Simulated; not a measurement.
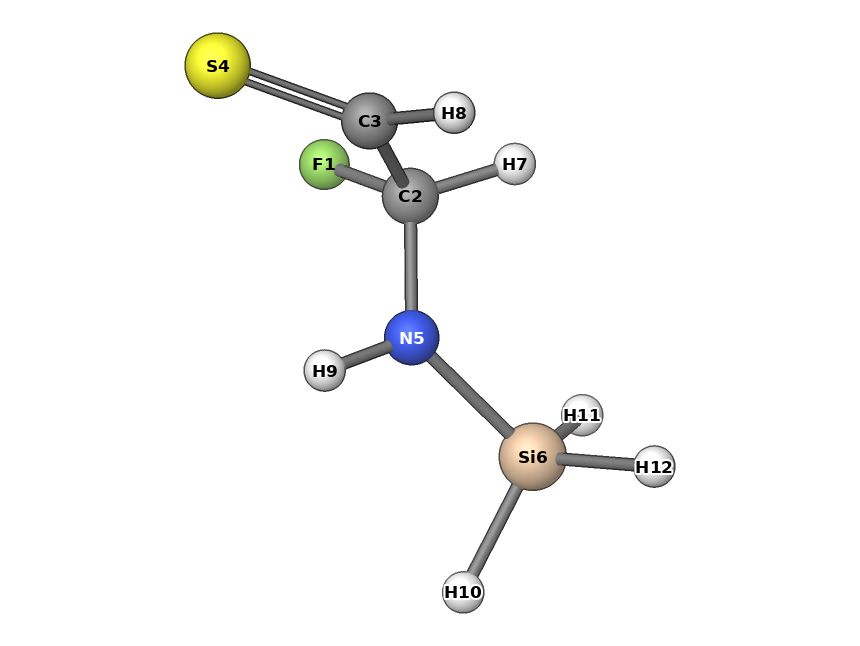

The geometry was computed by an optimisation with PBE-D4/def2-SVP. No frequency run is at hand to confirm it as a minimum.

Estimate the angles F1–C2–C3, F1–C2–N5, F1–C2–H7, C2–C3–S4, C2–C3–H8, C2–N5–Si6, C2–N5–H9, C3–C2–N5, C3–C2–H7, N5–C2–H7, N5–Si6–H10, N5–Si6–H12.

| angle | degrees |
| --- | --- |
| F1–C2–C3 | 111.1 |
| F1–C2–N5 | 112.6 |
| F1–C2–H7 | 107.2 |
| C2–C3–S4 | 125.5 |
| C2–C3–H8 | 112.7 |
| C2–N5–Si6 | 126.2 |
| C2–N5–H9 | 113.2 |
| C3–C2–N5 | 107.9 |
| C3–C2–H7 | 109.0 |
| N5–C2–H7 | 108.9 |
| N5–Si6–H10 | 106.9 |
| N5–Si6–H12 | 112.9 |

The calculation behind this (12 atoms in its input) took 53 s (wall time) on 2 threads of AMD EPYC 7R13. The host was shared, and the program was a development build.
